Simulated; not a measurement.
# Co(0001) / 3 layers hBN / Co(0001): current against voltage

Aim: the current through Co(0001) / 3 layers hBN / Co(0001) against voltage, with the density solved under bias.

Method: plane-wave DFT, PBE+D3(BJ), PAW files, collinear spin; relaxation of a short slab with its lowest layers held, in the first sound run; inputs show where later runs differ.

### Step 1. Starting point

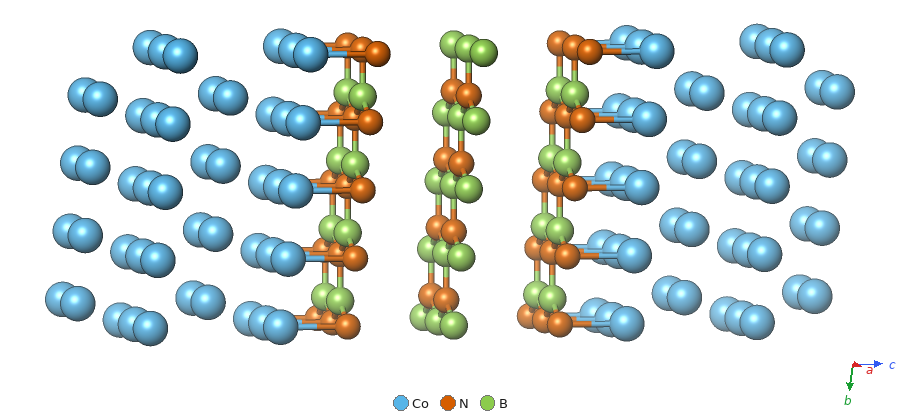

Start, viewed from the side, with the c axis across the page; cobalt blue, nitrogen orange, boron green. 2×4×1 cells are drawn. Bonds to atoms that aren't drawn are left out. Some periodic images of atoms are drawn too.

The cell holds 14 atoms: 8 Co, 3 N and 3 B. Cell: a = 2.505 Å, b = 2.505 Å, c = 38.128 Å, α = 90.0°, β = 90.0°, γ = 120.0°. It derives from BN and Co. Vacuum lies along c.

### Step 2. Relaxing the junction's middle

The distances at the junction aren't known in advance. A short slab of four layers a side finds them cheaply; its lowest layers are held. D3(BJ) dispersion is added in case the barrier binds weakly; it also acts between the metal's atoms, where it tends to overbind.

input.yaml

```yaml
crystal:
  lattice:
    - [2.5054, 0.0, 0.0]
    - [-1.2527, 2.1697400466, 0.0]
    - [0.0, 0.0, 38.1279]
  atoms:
    - { symbol: Co, position: [0.3333333333, 0.6666666667, 0.1573650791], spin: 2.0 }
    - { symbol: Co, position: [0.0, 0.0, 0.210991164], spin: 2.0 }
    - { symbol: Co, position: [0.3333333333, 0.6666666667, 0.2646172488], spin: 2.0 }
    - { symbol: Co, position: [0.0, 0.0, 0.3182433336], spin: 2.0 }
    - { symbol: "N", position: [0.0, 0.0, 0.3733211113] }
    - { symbol: B, position: [0.3333333333, 0.6666666667, 0.3733211113] }
    - { symbol: "N", position: [0.3333333333, 0.6666666667, 0.4606587302] }
    - { symbol: B, position: [0.0, 0.0, 0.4606587302] }
    - { symbol: "N", position: [0.0, 0.0, 0.5479963491] }
    - { symbol: B, position: [0.3333333333, 0.6666666667, 0.5479963491] }
    - { symbol: Co, position: [0.0, 0.0, 0.6030741268], spin: 2.0 }
    - { symbol: Co, position: [0.3333333333, 0.6666666667, 0.6567002117], spin: 2.0 }
    - { symbol: Co, position: [0.0, 0.0, 0.7103262965], spin: 2.0 }
    - { symbol: Co, position: [0.3333333333, 0.6666666667, 0.7639523813], spin: 2.0 }
magnetization:
  spin_polarized: true
kpoints:
  mp_grid: { grid: [12, 12, 1] }
hamiltonian:
  xc: pbe
  dispersion: d3bj
scf:
  occupations: { method: fermi_dirac, width: 0.1 }
relax:
  f_tol: 0.03
  max_steps: 80
  constraints: [{ sites: [0, 1] }]
output:
  write_potential: true
  write_density: true
  volumetric_format: npy
```

Command:

```
> dft run input.yaml --threads 8 --pin off --max-ram 15360MiB --backend cpu --events-out ev --progress --plain --runs-dir out
```

Numbers of over 12 decimals in the logs are rounded to 6 here.

The program printed:

```text
Warning: crystal.symmetry: narrowed to the stabiliser of the relax constraints — unitary ops 12 → 6; lowered at sites 0, 1, 12, 13 (the operations that carried what is held of a site onto what its image site leaves free; the constrained walk keeps no symmetry that its constraints do not admit)
Engine: dft, aarch64-unknown-linux-gnu
Pseudopotentials: kind: paw
Pseudopotential: Co, paw, valence charge 17, recommended cutoff 420 eV (normal), Co.paw
Pseudopotential: N, paw, valence charge 5, recommended cutoff 420 eV (normal), N.paw
Pseudopotential: B, paw, valence charge 3, recommended cutoff 420 eV (normal), B.paw
Functional definition: PBE
  parameter kappa = 0.804
  parameter beta = 0.066725
  exchange = pbe_x(kappa = kappa, mu = beta*pi^2/3)
  correlation = pbe_c(beta = beta)
Crystal: 14 atoms, lattice volume = 207.266 Å³
Basis set: ecut = 420 eV, 4021 PW (Γ), exchange–correlation on 36×36×512 points (8 copies of the dense FFT grid, shifted against one another)
Bands: 106, of which v1, the nominal top of the filled ones, is band 80 counted from 1 (79 counted from 0)
Symmetry: 6 space group operations
k-points: 19 of 144 (time reversal used)
Non-local potential: Co, projectors of the file, l = 0: 3, l = 1: 2, l = 2: 3, l = 3: 1
Non-local potential: N, projectors of the file, l = 0: 2, l = 1: 2, l = 2: 1
Non-local potential: B, projectors of the file, l = 0: 2, l = 1: 2, l = 2: 1
PAW form: soft (Blöchl's): semilocal exchange-correlation on the pseudo side does not see the compensation charge
PAW one-centre angular grid: Co, 590 points (default); XC on 64 Gauss nodes
PAW one-centre angular grid: N, 110 points (default); XC on 64 Gauss nodes
PAW one-centre angular grid: B, 110 points (default); XC on 64 Gauss nodes
Starting moments: Σ|m| = 16 μB on 8 of 14 sites
Initial wavefunctions: pseudopotential atomic-orbital guess
Functional: x = pbe(κ = 0.804, μ = 0.219515), c = pbe(β = 0.066725)
SCF iter   1: F=—  HF=-42638.181459 eV  |F-HF|=—  |Δ(HF+E_count)|=         —  Δρ=6.32e-2 (↑4.48e-2 ↓6.32e-2)  dr2=2.27e1  dr2_m=5.85e-1  M=14.621 μB ∫|m|=15.371 μB  β_m=0.30  ethr=3.10e-3  ⟨swp⟩=7.1  Hψ=16708  notcnv=0  defer=128
Mixer restart at iter 1: flushing history
preconditioner: auto → LDOS  [metal: Δε(μ)=0.046 eV  Ē_g=9.432 eV  σ=0.100 eV  W_gap=0.11  n_scr=30 (ndim 8)  ℏωp=25.3 eV  f_vac=0.308  D(μ)=7.75/eV (n_scr^D=30)]
spin=Collinear: LDOS preconditioning applied to the charge; magnetization (m = ρ↑ − ρ↓) channel mixes plain (no charge-response kernel on spin).
SCF iter   2: F=—  HF=-42633.170867 eV  |F-HF|=—  |Δ(HF+E_count)|=    5.01e0  Δρ=2.43e-2 (↑2.42e-2 ↓2.43e-2)  dr2=3.32e0  dr2_m=3.47e-1  M=14.434 μB ∫|m|=15.390 μB  β_m=0.37  ethr=3.10e-3  ⟨swp⟩=3.0  Hψ=7314  notcnv=0  defer=348
SCF iter   3: F=—  HF=-42635.432194 eV  |F-HF|=—  |Δ(HF+E_count)|=    2.26e0  Δρ=1.29e-2 (↑1.04e-2 ↓1.29e-2)  dr2=5.38e-1  dr2_m=8.68e-2  M=14.150 μB ∫|m|=15.319 μB  β_m=0.44  ethr=2.07e-3  ⟨swp⟩=2.2  Hψ=6670  notcnv=0  defer=355
SCF iter   4: F=—  HF=-42636.729428 eV  |F-HF|=—  |Δ(HF+E_count)|=    1.30e0  Δρ=6.09e-3 (↑6.09e-3 ↓5.82e-3)  dr2=1.49e-1  dr2_m=1.76e-2  M=13.840 μB ∫|m|=15.200 μB  β_m=0.48  ethr=3.36e-4  ⟨swp⟩=2.1  Hψ=6875  notcnv=0  defer=356
SCF iter   5: F=—  HF=-42637.186846 eV  |F-HF|=—  |Δ(HF+E_count)|=         —  Δρ=7.00e-3 (↑4.24e-3 ↓7.00e-3)  dr2=5.18e-2  dr2_m=5.47e-2  M=13.452 μB ∫|m|=14.886 μB  β_m=0.48  ethr=9.33e-5  ⟨swp⟩=2.2  Hψ=6530  notcnv=0  defer=359
SCF iter   6: F=—  HF=-42637.257127 eV  |F-HF|=—  |Δ(HF+E_count)|=   7.03e-2  Δρ=4.23e-3 (↑2.81e-3 ↓4.23e-3)  dr2=1.80e-2  dr2_m=2.13e-2  M=13.388 μB ∫|m|=14.847 μB  β_m=0.74  ethr=3.24e-5  ⟨swp⟩=2.3  Hψ=6010  notcnv=0  defer=359
SCF iter   7: F=—  HF=-42637.320104 eV  |F-HF|=—  |Δ(HF+E_count)|=   6.30e-2  Δρ=1.44e-3 (↑1.06e-3 ↓1.44e-3)  dr2=1.31e-2  dr2_m=6.15e-4  M=13.250 μB ∫|m|=14.766 μB  β_m=0.61  ethr=1.12e-5  ⟨swp⟩=2.1  Hψ=7296  notcnv=0  defer=363
SCF iter   8: F=—  HF=-42637.319126 eV  |F-HF|=—  |Δ(HF+E_count)|=   9.78e-4  Δρ=3.86e-4 (↑3.86e-4 ↓3.07e-4)  dr2=1.01e-3  dr2_m=1.30e-4  M=13.241 μB ∫|m|=14.763 μB  β_m=0.67  ethr=8.17e-6  ⟨swp⟩=2.0  Hψ=5836  notcnv=0  defer=366
SCF iter   9: F=—  HF=-42637.319139 eV  |F-HF|=—  |Δ(HF+E_count)|=   1.31e-5  Δρ=1.93e-4 (↑1.93e-4 ↓1.69e-4)  dr2=3.08e-4  dr2_m=1.72e-5  M=13.237 μB ∫|m|=14.761 μB  β_m=0.59  ethr=6.31e-7  ⟨swp⟩=2.5  Hψ=6274  notcnv=0  defer=366
SCF iter  10: F=—  HF=-42637.319105 eV  |F-HF|=—  |Δ(HF+E_count)|=   3.39e-5  Δρ=6.49e-5 (↑3.44e-5 ↓6.49e-5)  dr2=1.81e-5  dr2_m=1.96e-6  M=13.235 μB ∫|m|=14.760 μB  β_m=0.63  ethr=1.93e-7  ⟨swp⟩=2.0  Hψ=5502  notcnv=0  defer=366
SCF iter  11: F=—  HF=-42637.319107 eV  |F-HF|=—  |Δ(HF+E_count)|=   1.88e-6  Δρ=4.42e-5 (↑2.46e-5 ↓4.42e-5)  dr2=4.76e-5  dr2_m=5.59e-7  M=13.235 μB ∫|m|=14.760 μB  β_m=0.60  ethr=1.13e-8  ⟨swp⟩=2.1  Hψ=6253  notcnv=0  defer=366
SCF iter  12: F=-42637.319093 eV  HF=-42637.319107 eV  |F-HF|=1.42e-5  |Δ(HF+E_count)|=   4.68e-8  Δρ=2.89e-5 (↑1.34e-5 ↓2.89e-5)  dr2=1.47e-5  dr2_m=2.70e-7  M=13.235 μB ∫|m|=14.760 μB  ethr=1.13e-8  ⟨swp⟩=10.4  Hψ=31221  notcnv=0
SCF 1 converged in 12 iterations: F = -42637.319093 eV  dr2 = 1.47e-5
  greatest PAW one-centre occupation: 1.002 electrons in one spin orbital (limit 2), on the Co atom at site 10 (counted from 0), in its partial waves of l = 1
relax step   1: F+E_penalty+E_count = -42637.31909318 eV  Δ(F+E_penalty+E_count) = +0.000e0 eV  max|allowed force component| = 1.329e0 eV/Å  Δτ_max = 0.0000 Å  (12 SCF iters, dr2 threshold 2.25e-5 eV, accepted)
Initial density: handed on by an earlier stage of this run
Starting moments: Σ|m| = 16 μB on 8 of 14 sites; this step starts from the density that it was given
Initial wavefunctions: those handed on with the density
iter 1 solved again at ethr=7.56e-4 eV; its pass at ethr=3.10e-3 eV (dr2=1.21e0 eV) is discarded
SCF iter   1: F=—  HF=-42637.585080 eV  |F-HF|=—  |Δ(HF+E_count)|=         —  Δρ=9.80e-3 (↑7.25e-3 ↓9.80e-3)  dr2=1.21e0  dr2_m=8.77e-2  M=13.176 μB ∫|m|=14.670 μB  β_m=0.30  ethr=7.56e-4  ⟨swp⟩=1.5  Hψ=15470  notcnv=0  defer=293
preconditioner: auto → LDOS  [metal: Δε(μ)=0.003 eV  Ē_g=9.121 eV  σ=0.100 eV  W_gap=0.01  n_scr=30 (ndim 8)  ℏωp=25.3 eV  f_vac=0.352  D(μ)=7.96/eV (n_scr^D=30)]
spin=Collinear: LDOS preconditioning applied to the charge; magnetization (m = ρ↑ − ρ↓) channel mixes plain (no charge-response kernel on spin).
SCF iter   2: F=—  HF=-42637.548784 eV  |F-HF|=—  |Δ(HF+E_count)|=   3.63e-2  Δρ=6.37e-3 (↑4.61e-3 ↓6.37e-3)  dr2=3.23e-1  dr2_m=3.81e-2  M=13.159 μB ∫|m|=14.659 μB  β_m=0.44  ethr=7.55e-4  ⟨swp⟩=2.0  Hψ=5005  notcnv=0  defer=355
[...]
SCF iter   2: F=—  HF=-42637.633496 eV  |F-HF|=—  |Δ(HF+E_count)|=   5.08e-3  Δρ=2.47e-3 (↑1.83e-3 ↓2.47e-3)  dr2=3.16e-2  dr2_m=5.38e-3  M=13.014 μB ∫|m|=14.476 μB  β_m=0.46  ethr=9.19e-5  ⟨swp⟩=1.9  Hψ=5637  notcnv=0  defer=344
SCF iter   3: F=—  HF=-42637.634394 eV  |F-HF|=—  |Δ(HF+E_count)|=   8.97e-4  Δρ=8.29e-4 (↑8.29e-4 ↓8.24e-4)  dr2=6.34e-3  dr2_m=7.63e-4  M=13.013 μB ∫|m|=14.476 μB  β_m=0.48  ethr=1.97e-5  ⟨swp⟩=2.0  Hψ=5473  notcnv=0  defer=345
SCF iter   4: F=—  HF=-42637.634642 eV  |F-HF|=—  |Δ(HF+E_count)|=   2.49e-4  Δρ=3.87e-4 (↑3.67e-4 ↓3.87e-4)  dr2=3.85e-4  dr2_m=1.68e-4  M=13.013 μB ∫|m|=14.477 μB  β_m=0.50  ethr=3.96e-6  ⟨swp⟩=1.9  Hψ=5325  notcnv=0  defer=346
SCF iter   5: F=—  HF=-42637.634732 eV  |F-HF|=—  |Δ(HF+E_count)|=   8.92e-5  Δρ=1.59e-4 (↑1.59e-4 ↓1.51e-4)  dr2=9.30e-5  dr2_m=3.04e-5  M=13.013 μB ∫|m|=14.476 μB  β_m=0.52  ethr=2.41e-7  ⟨swp⟩=2.9  Hψ=6908  notcnv=0  defer=345
SCF iter   6: F=—  HF=-42637.634744 eV  |F-HF|=—  |Δ(HF+E_count)|=   1.27e-5  Δρ=4.68e-5 (↑4.68e-5 ↓4.57e-5)  dr2=1.21e-5  dr2_m=1.93e-6  M=13.013 μB ∫|m|=14.476 μB  β_m=0.50  ethr=5.81e-8  ⟨swp⟩=2.1  Hψ=5610  notcnv=0  defer=345
SCF iter   7: F=—  HF=-42637.634747 eV  |F-HF|=—  |Δ(HF+E_count)|=   2.25e-6  Δρ=1.97e-5 (↑1.97e-5 ↓1.29e-5)  dr2=7.49e-6  dr2_m=2.86e-7  M=13.013 μB ∫|m|=14.476 μB  β_m=0.51  ethr=7.59e-9  ⟨swp⟩=2.2  Hψ=6365  notcnv=0  defer=345
SCF iter   8: F=—  HF=-42637.634747 eV  |F-HF|=—  |Δ(HF+E_count)|=   5.58e-7  Δρ=1.02e-5 (↑1.02e-5 ↓8.66e-6)  dr2=1.42e-6  dr2_m=8.28e-8  M=13.013 μB ∫|m|=14.476 μB  β_m=0.47  ethr=4.68e-9  ⟨swp⟩=1.8  Hψ=4391  notcnv=0  defer=345
SCF iter   9: F=—  HF=-42637.634747 eV  |F-HF|=—  |Δ(HF+E_count)|=   6.75e-8  Δρ=3.98e-6 (↑3.98e-6 ↓3.94e-6)  dr2=4.97e-8  dr2_m=2.25e-8  M=13.013 μB ∫|m|=14.476 μB  β_m=0.60  ethr=8.86e-10  ⟨swp⟩=2.0  Hψ=5625  notcnv=0  defer=345
SCF iter  10: F=-42637.634747 eV  HF=-42637.634747 eV  |F-HF|=9.90e-9  |Δ(HF+E_count)|=   5.54e-8  Δρ=2.17e-6 (↑1.39e-6 ↓2.17e-6)  dr2=2.17e-8  dr2_m=1.57e-9  M=13.013 μB ∫|m|=14.476 μB  ethr=3.11e-11  ⟨swp⟩=7.4  Hψ=27849  notcnv=0
SCF 7 converged in 10 iterations: F = -42637.634747 eV  dr2 = 2.17e-8
relax step   7: F+E_penalty+E_count = -42637.63474720 eV  Δ(F+E_penalty+E_count) = -9.045e-4 eV  max|allowed force component| = 1.597e-2 eV/Å  Δτ_max = 0.0489 Å  (10 SCF iters, accepted)
NSCF: frozen V_eff on 19 k-points
the band table was solved once a step of the walk had ended and its energy, with any forces and stress, was formed, with the checks that follow a solve (21168 applications of the Hamiltonian). They found nothing against the state; the energy, forces and stress were not computed again (output.eigenvalues in the input reference)
WARN: The output density's exchange-correlation potential varies sharply where the density is thin. Do not read a vacuum level from v_tot or v_xc, or from such a field of the output density. On a cell that repeats whose density bears no net charge and no dipole along the vacuum's axis use v_es (v_loc + v_h of the components); under efield.dipole_correction with no amplitude use v_es + v_field, which holds any externa [...]
an SCF from antiferromagnetic starting moments (-2.00, -2.00, -2.00, -2.00, 0.00, 0.00, 0.00, 0.00, 0.00, 0.00, 2.00, 2.00, 2.00, 2.00 Bohr magnetons, atom by atom) was not made, so that it is not known whether that order lies lower: the deck asks for what bars it, or types moments that do (magnetization.spin_polarized, in the input reference, names some of the keys), or the run goes by scf.lower_state_search: light, the default, which as a rule tries one only behind a close that has lost an order of both signs, or on which an open d or half-filled 4f shell of a PAW file has lost a moment that was set nearer to Hund's than to what is left; [rest of the remark cut]
SCF converged after 10 iterations
Magnetization: 13.0125 μB (86.5063 up, 73.4937 down)
Absolute magnetization: 14.4813 μB (∫|ρ↑−ρ↓|, with the PAW one-centre terms)
Spin contamination: 0.2876 ħ² per cell (⟨S²⟩ above its minimum at these occupations)
Per-site moments (μB) at R_I (Å): [(1.807407, 1.033141), (1.736580, 1.018556), (1.688503, 0.993588), (1.579101, 0.870797), (0.0061044, 0.598825), (-0.00965126, 0.598825), (0.000867922, 0.596679), (-0.00011734, 0.596679), (0.00647128, 0.598824), (-0.00967413, 0.598824), (1.586918, 0.871172), (1.699895, 0.992574), (1.726910, 0.997820), (1.779005, 0.997820)]
Free energy (F): -42637.634747 eV
Harris-Foulkes:  -42637.634747 eV  (|F-HF|=9.90e-9)
Internal energy: -42637.383197 eV  (E = F + TS)
E sigma→0 (E₀):  -42637.508972 eV
Entropy (-TS):   -0.251551 eV (-17.968 meV/atom)
Fermi energy:    8.150934 eV
--- Per-component energies (eV) ---
  E_band       = -3428.244129
  E_kinetic    = 4181.474123
  E_local      = -285043.751097  (includes V_loc(G=0)·N_el)
  E_nonlocal   = 3814.241625
  E_hartree    = 139794.017324
  E_xc         = -1547.515578
  E_vxc        = -1983.209658  (∫ρ·V_xc dr)
  E_paw        = -12746.552234  (= ΣΔE_a)
  E_vpaw       = -3985.056423  (= ΣTr[D̂ρ^β])
  E_aug_tail   = 0.000798  (compensation charges beyond the density's cutoff)
  E_ewald      = 108914.524122
  E_disp       = -3.822279  (pairwise vdW)
  E_smearing   = -0.251551  (= −TS)
  E_closure    = 0.000000  (closes the sum)
  Σ components = -42637.634747   (vs F -42637.634747, Δ=0.00e0)
--- Forces (eV/Å), atoms counted from 1 ---
  atom   1  Co     0.00000000     0.00000000     0.57224123
  atom   2  Co    -0.00000000     0.00000000    -0.56815145
  atom   3  Co    -0.00000000     0.00000000     0.00733911
  atom   4  Co     0.00000000     0.00000000    -0.01575529
  atom   5  N      0.00000000    -0.00000000     0.01329427
  atom   6  B      0.00000000     0.00000000    -0.00749537
  atom   7  N      0.00000000     0.00000000     0.00694545
  atom   8  B      0.00000000    -0.00000000    -0.00750601
  atom   9  N      0.00000000    -0.00000000    -0.01221796
  atom  10  B      0.00000000     0.00000000     0.00218194
  atom  11  Co     0.00000000     0.00000000     0.01596929
  atom  12  Co     0.00000000    -0.00000000    -0.00514061
  atom  13  Co    -0.00000000     0.00000000     0.00447460
  atom  14  Co     0.00000000     0.00000000    -0.00625367
  max |Σ_I F_I| component: 7.45e-5 eV/Å
--- Band table (eV; the first three rows and the last of 38) ---
  k-point 0 ↑: bands = [... 76 lower, 6.3165, 6.3165, 6.7194, 6.7194, 6.7365, 6.7365, 7.0778, 7.0778, ... 22 higher]
  k-point 1 ↑: bands = [... 76 lower, 6.2708, 6.2808, 6.5921, 6.6425, 6.6968, 6.7124, 6.8779, 6.8891, ... 22 higher]
  k-point 2 ↑: bands = [... 76 lower, 6.3079, 6.3187, 6.3614, 6.4111, 6.6676, 6.6742, 6.9515, 6.9578, ... 22 higher]
  k-point 18 ↓: bands = [... 76 lower, 8.9393, 8.9935, 9.1045, 9.1075, 9.1202, 9.1466, 9.2579, 9.2947, ... 22 higher]
--- Relaxed structure (7 steps of the walk, 7 accepted, 0 SCFs on fresh bases) ---
  F+E_penalty+E_count = -42637.63474720 eV   max|allowed force component| = 1.597e-2 eV/Å
  atoms:
    - { symbol: Co, position: [0.333333, 0.666667, 0.157365] }
    - { symbol: Co, position: [0, -2.7755575615628914e-17, 0.210991] }
    - { symbol: Co, position: [0.333333, 0.666667, 0.263477] }
    - { symbol: Co, position: [-8.295047486832437e-18, -2.775557561562887e-17, 0.313992] }
    - { symbol: N, position: [-7.730985017520175e-18, -2.7755575615628812e-17, 0.369358] }
    - { symbol: B, position: [0.333333, 0.666667, 0.366138] }
    - { symbol: N, position: [0.333333, 0.666667, 0.451882] }
    - { symbol: B, position: [-1.7099580004300773e-17, -2.7755575615629554e-17, 0.451894] }
    - { symbol: N, position: [-2.6552625388318152e-17, -2.775557561562867e-17, 0.534386] }
    - { symbol: B, position: [0.333333, 0.666667, 0.537606] }
    - { symbol: Co, position: [-2.594207969109609e-17, -2.775557561562871e-17, 0.589777] }
    - { symbol: Co, position: [0.333333, 0.666667, 0.640211] }
    - { symbol: Co, position: [-3.3592097753420536e-17, -2.7755575615628744e-17, 0.693108] }
    - { symbol: Co, position: [0.333333, 0.666667, 0.743958] }
```

Wall time 2.5 min (8 threads of Arm Neoverse V1, shared host); peak memory 1.5 GiB.

The steps of the relaxation:

```tsv
step	energy less that of the first step (eV)	largest force component (eV/Å)
1	0.0000	1.3285
2	-0.2390	0.5062
3	-0.3009	0.1398
4	-0.3050	0.0747
5	-0.3109	0.0240
6	-0.3148	0.0401
7	-0.3157	0.0160
```

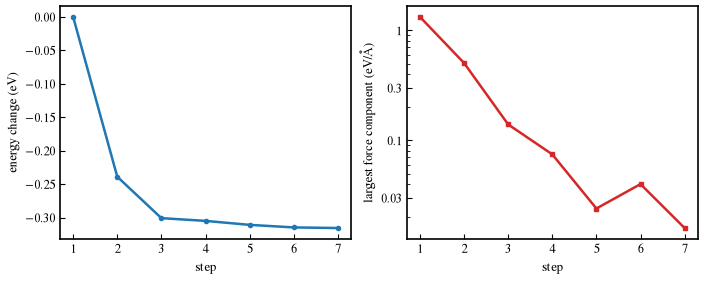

Energy and largest force along the relaxation.

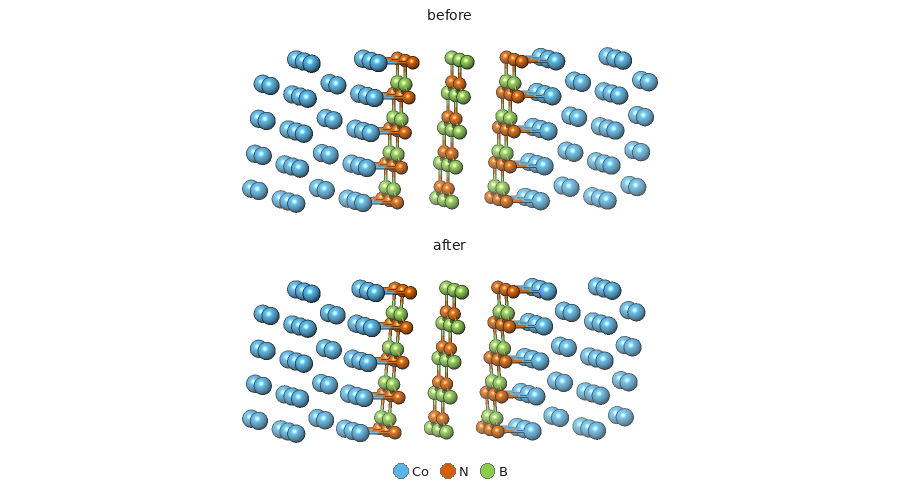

The structure before and after the relaxation, drawn at the same scale. Bonds to atoms that aren't drawn are left out.

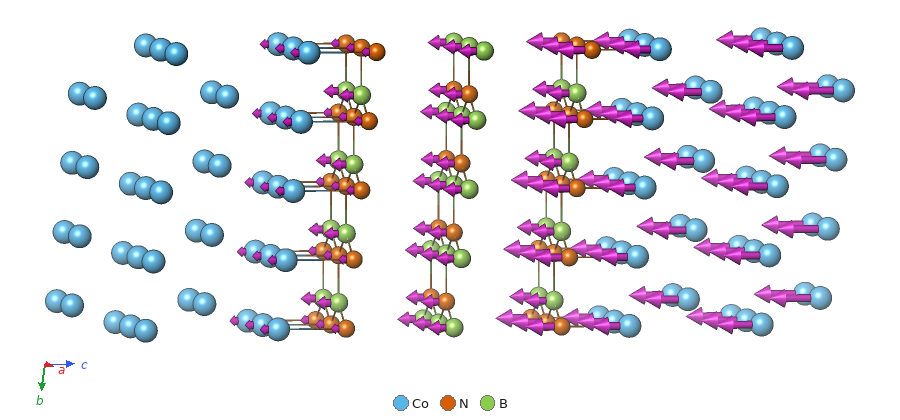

Displacements in the relaxation, exaggerated; the longest in the cell stands for 0.76 Å. Bonds to atoms that aren't drawn are left out. 2×4×1 cells are drawn. Some periodic images of atoms are drawn too.

The atoms that moved most (Å):

```tsv
atom	dx	dy	dz	length
Co14	0.000	0.000	-0.762	0.762
Co13	0.000	0.000	-0.656	0.656
Co12	0.000	0.000	-0.629	0.629
N9	0.000	0.000	-0.519	0.519
Co11	0.000	0.000	-0.507	0.507
B10	0.000	0.000	-0.396	0.396
N7	0.000	0.000	-0.335	0.335
B8	0.000	0.000	-0.334	0.334
```

Numbers from this step:

```yaml
free_energy: -42637.6347 eV
energy_at_zero_smearing: -42637.5090 eV
fermi_energy: 8.151 eV
magnetization: 13.01 μB
absolute_magnetization: 14.48 μB
```

The largest force component on a free atom ends at 0.016 eV/Å, under the tolerance of 0.03, after 7 steps.

[end of part 1 of 3]

[Logs are printed without paths, hosts, clocks, repeated set-up lines and the standing remarks that a program may print on its own settings, such as how far it seeks lower states.]

[Hosts, paths, dates, database ids (printed as entryN), source tags and the programs' standing remarks are cut or masked in the printed files.]
